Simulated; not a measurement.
System: C3H4F2.

```yaml
atoms:
  - { symbol: C, position_ang: [-0.3106, -0.8846, -0.4390] }
  - { symbol: C, position_ang: [0.4053, 0.2775, 0.1509] }
  - { symbol: F, position_ang: [1.6827, 0.3633, -0.2035] }
  - { symbol: C, position_ang: [-0.0650, 1.2019, 0.9581] }
  - { symbol: F, position_ang: [-1.3273, 1.1855, 1.3569] }
  - { symbol: H, position_ang: [-0.2747, -0.8293, -1.5283] }
  - { symbol: H, position_ang: [0.1741, -1.8138, -0.1343] }
  - { symbol: H, position_ang: [-1.3478, -0.8999, -0.1158] }
  - { symbol: H, position_ang: [0.5214, 2.0196, 1.3474] }
```

Computed with RHF/def2-SVP.

What will maps of the electron density and electron localisation function show?

Answer. C–C (1.31 Å): the density is about 2.5 e/Å³ at the midpoint; the ELF peaks at about 0.95 between the atoms: a short, multiple covalent bond.
C–F (1.32 Å): ρ is about 2.4 e/Å³ halfway; the ELF peaks at about 0.90 between the atoms; a shared but strongly polarised pair.
C–H (1.08 Å): the density is about 2.1 e/Å³ at the midpoint; the ELF climbs to about 1 towards the hydrogen, as it does in any bond to H: an ordinary covalent bond to hydrogen.
C–C (1.49 Å): ρ is about 1.9 e/Å³ halfway; the ELF peaks at about 1 between the atoms (localised, covalent bonding).

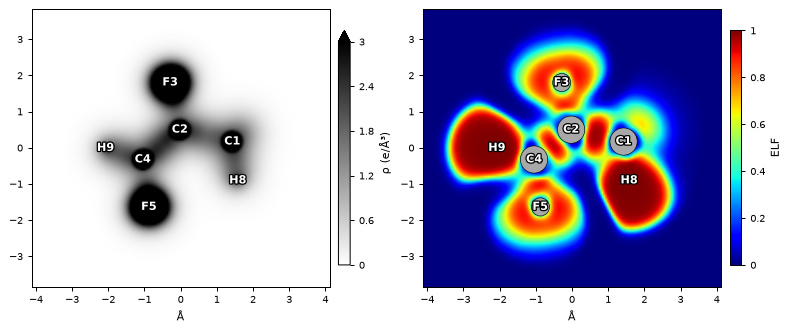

Computed electron density and electron localisation function on the plane of atoms C2, C4 and H9, in this order. Grey discs cover the atomic cores in the ELF map. 

Timing: the run behind this (9 atoms in its input) took 28 s of wall time on one thread of Intel Xeon Platinum 8488C (Sapphire Rapids), with a peak memory of 0.19 GiB. Launch command: `dft run input.yaml --threads 1 --pin off --max-ram 2048MiB --backend cpu --events-out ev --progress --plain --runs-dir out`. The host was shared, so the time is rough. The program was a development build.
